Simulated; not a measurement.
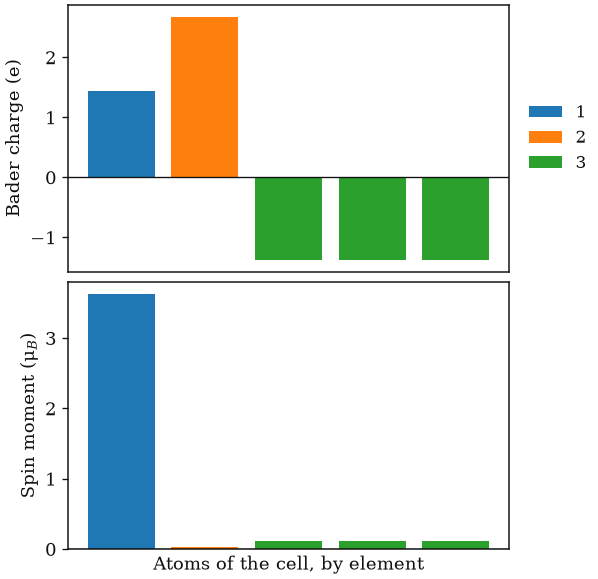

Bader charges of the atoms (positive: electrons lost), with their spin moments below.

System: HfMoO₃, space group Pm-3m, 5 atoms in the cell, a structure borrowed from another compound; a = 3.75 Å, b = 3.75 Å, c = 3.75 Å, α = 90.00°, β = 90.00°, γ = 90.00°.

DFT with HSE06, PAW plane waves, spin-polarised, 3×3×3 k mesh, 420 eV cutoff, Fermi-Dirac smearing of 0.1 eV.

### Which number is which element?

1 is Mo; 2 is Hf; 3 is O. The Bader charges are Hf +2.68 e, Mo +1.44 e and O −1.37 e.

The structure was built from a prototype or by substitution, so it need not be a known phase. The cell is at 79 GPa in this functional. Spin-orbit coupling is left out, which matters for Hf.

Cost: the run behind this (5 atoms in its input) took 36 s of wall time on 2 threads (processor not recorded). The program was a development build.
